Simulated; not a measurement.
A series of calculations on CH2NS

Part 1: Relaxation

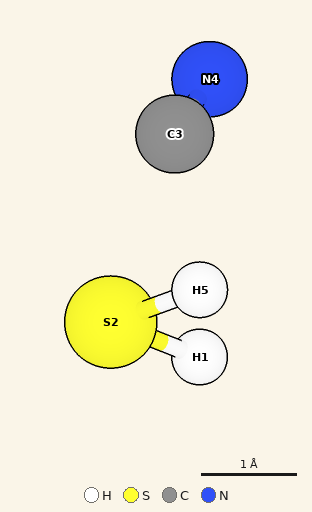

CH$_{2}$NS (multiplicity 2), before the relaxation. A ball-and-stick model, seen from a free direction.

The run was meant to prepare an end point of a later path (reaction) calculation, from a guessed geometry; whether the relaxed structure still is that end point isn't judged here.

These are results of UKS PBE0-D4/def2-SVP, not measurements.

Input
```yaml
crystal:
  periodic: [false, false, false]
  atoms:
    - { symbol: H, position_ang: [-0.233437, -0.974541, 0.845792] }
    - { symbol: S, position_ang: [0.807434, -0.132727, 1.045603] }
    - { symbol: C, position_ang: [-0.545243, 0.799688, -0.705527] }
    - { symbol: "N", position_ang: [-1.561063, 1.007351, -1.241638] }
    - { symbol: H, position_ang: [1.532308, -0.699871, 0.05577] }
magnetization:
  spin_polarized: true
  initial_magnetization: 1
basis:
  gaussian: { orbitals: def2-SVP }
hamiltonian:
  xc: pbe0
  dispersion: d4
relax:
  f_tol: 0.03
  max_steps: 50
output:
  orbitals: {}
```

Run as
```bash
dft run input.yaml --threads 1 --pin off --max-ram 2048MiB --backend cpu --events-out ev --progress --plain --runs-dir out
```

Question: Predict the outcome.

Answer: H1 moves most after the best rigid fit: 0.21 Å. Largest moves by element: H 0.21 Å, N 0.10 Å, C 0.10 Å, S 0.06 Å. After 6 accepted moves (8 points after the start) the energy has fallen by 0.74 kcal/mol. The largest force component goes from 0.22 to 0.0077 eV/Å. The line search rejected the trial steps at points 5, 7 of the run, counted from 0. The forces were under the threshold at step 3 (counted from 0), but the run went on from there.

History of the run:

```json
{"step": "0", "E − E(0), kcal/mol": "0.00", "largest force component, eV/Å": "0.2171", "note": ""}
{"step": "1", "E − E(0), kcal/mol": "-0.61", "largest force component, eV/Å": "0.3358", "note": ""}
{"step": "2", "E − E(0), kcal/mol": "-0.71", "largest force component, eV/Å": "0.0664", "note": ""}
{"step": "3", "E − E(0), kcal/mol": "-0.72", "largest force component, eV/Å": "0.0061", "note": ""}
{"step": "4", "E − E(0), kcal/mol": "-0.72", "largest force component, eV/Å": "0.0215", "note": ""}
{"step": "5", "E − E(0), kcal/mol": "-0.64", "largest force component, eV/Å": "0.8701", "note": "rejected"}
{"step": "6", "E − E(0), kcal/mol": "-0.72", "largest force component, eV/Å": "0.0399", "note": ""}
{"step": "7", "E − E(0), kcal/mol": "-0.52", "largest force component, eV/Å": "1.2970", "note": "rejected"}
{"step": "8", "E − E(0), kcal/mol": "-0.74", "largest force component, eV/Å": "0.0077", "note": ""}
```

Final geometry:

```xyz
5

H    -0.1548   -1.1119    0.9783
S     0.7589   -0.1178    1.0219
C    -0.5483    0.8041   -0.8031
N    -1.5792    1.1067   -1.2591
H     1.5235   -0.6812    0.0620
```

The end point in the same view:

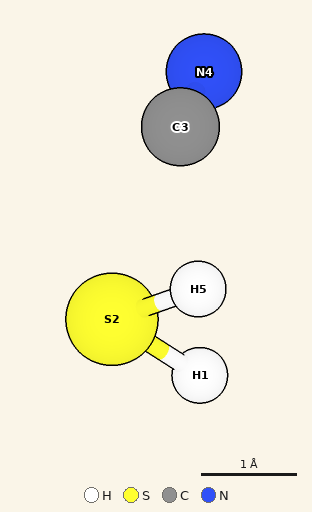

Limits of the set-up: the start holds two separate molecules, 2.4 Å apart at their closest, whose relative position is a soft coordinate.

Part 2: Relaxation

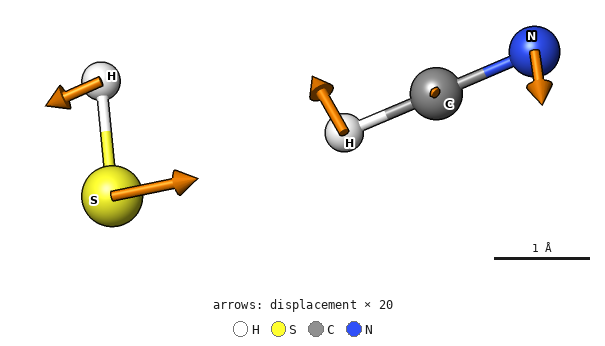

This is a relaxation of CH2NS (multiplicity 2). The starting structure is drawn; orange arrows show the displacements, 20 times their true length. The two geometries are superimposed by the best rigid fit.

The picture is a ball-and-stick view, seen from a free direction.

The run was meant to prepare an end point of a later path (reaction) calculation, from a guessed geometry; whether the relaxed structure still is that end point isn't judged here.

Theory: UKS PBE0-D4/def2-SVP.

Input file:
```yaml
crystal:
  periodic: [false, false, false]
  atoms:
    - { symbol: H, position_ang: [-0.497616, 0.216946, 0.06649] }
    - { symbol: S, position_ang: [1.331586, -0.985687, 1.572078] }
    - { symbol: C, position_ang: [-1.139641, 0.686584, -0.666253] }
    - { symbol: "N", position_ang: [-1.821544, 1.187548, -1.453196] }
    - { symbol: H, position_ang: [2.127214, -1.105491, 0.480881] }
magnetization:
  spin_polarized: true
  initial_magnetization: 1
basis:
  gaussian: { orbitals: def2-SVP }
hamiltonian:
  xc: pbe0
  dispersion: d4
relax:
  f_tol: 0.03
  max_steps: 50
```

Launched with:
```bash
dft run input.yaml --threads 1 --pin off --max-ram 2048MiB --backend cpu --events-out ev --progress --plain --runs-dir out
```

**What happened in the run?**

S2 moves most after the best rigid fit: 0.049 Å. Largest moves by element: S 0.049 Å, H 0.041 Å, N 0.033 Å, C 0.005 Å. Among the contacts that change: H1–C3 1.082 → 1.089 Å. The energy falls by 0.05 kcal/mol in 3 accepted moves (4 points after the start). Largest force component: 0.24 eV/Å at the start, 0.011 eV/Å at the end. The line search rejected the trial step at point 1 of the run, counted from 0. The run took 24 s on 1 thread of Intel(R) Xeon(R) Processor @ 2.70GHz, with other jobs on the host, peak memory 0.15 GiB.

Limits of the set-up: the start holds two separate molecules, 2.7 Å apart at their closest, whose relative position is a soft coordinate.

Part 3: Path

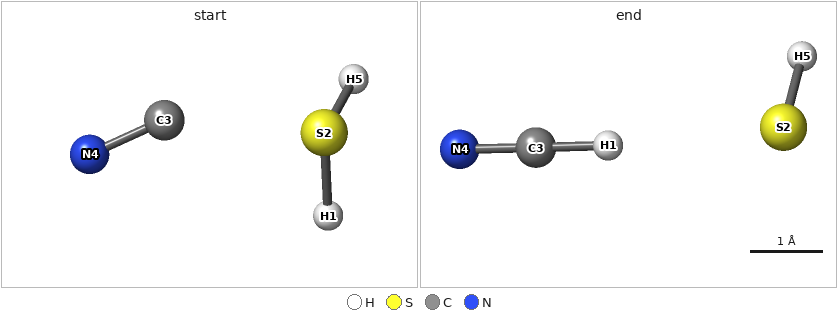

The two relaxed end points of a path for CH2NS (multiplicity 2), made up at the start of H2S and CN. Style: ball-and-stick. Shown at a tilt.

These are results of UKS PBE0-D4/def2-SVP, not measurements.

Settings: 5 movable images; climbing image; force threshold 0.03 eV/Å; iteration limit 60.

Start:
```xyz
5

H    -0.1552   -1.1129    0.9771
S     0.7580   -0.1184    1.0225
C    -0.5479    0.8046   -0.8028
N    -1.5786    1.1072   -1.2594
H     1.5237   -0.6806    0.0627
```

End:
```xyz
5

H    -0.4766    0.1765    0.0499
S     1.3701   -0.8845    1.5295
C    -1.1838    0.6136   -0.6530
N    -1.9286    1.0764   -1.4040
H     2.2188   -0.9822    0.4777
```

> What barrier does the band find between them, and by what path?

The highest point, image 2, lies 31.2 kJ/mol above the start and 141.9 kJ/mol above the end; the end is at −110.7 kJ/mol relative to the start. A hydrogen atom shifts from one atom to another. Breaking: H1–S2 (1.35 → 1.40 at the top → 2.59 Å). Forming: H1–C3 (2.65 → 1.73 at the top → 1.09 Å). The band is converged. At the top, the vibrational analysis gives one imaginary mode (864i cm⁻¹), as a transition state must have.

Energies of the converged images:

| image | path (Å) | E (kJ/mol) |
| --- | --- | --- |
| 0 | 0.00 | 0.0 |
| 1 | 0.46 | 11.5 |
| 2 | 0.92 | 31.2 |
| 3 | 1.45 | -65.2 |
| 4 | 1.99 | -103.7 |
| 5 | 2.53 | -109.2 |
| 6 | 3.06 | -110.7 |

The geometry at the top of the path:

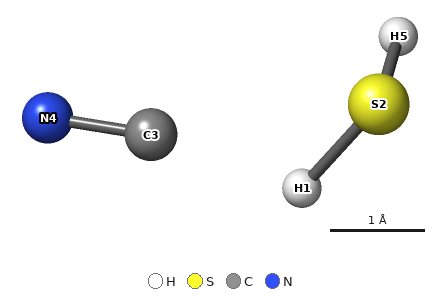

Limits of the set-up: the start holds two separate molecules, 2.4 Å apart at their closest, whose relative position is a soft coordinate.

The run took 2.7 min on 1 thread of Intel(R) Xeon(R) Processor @ 2.70GHz (shared host), peak memory 0.15 GiB.
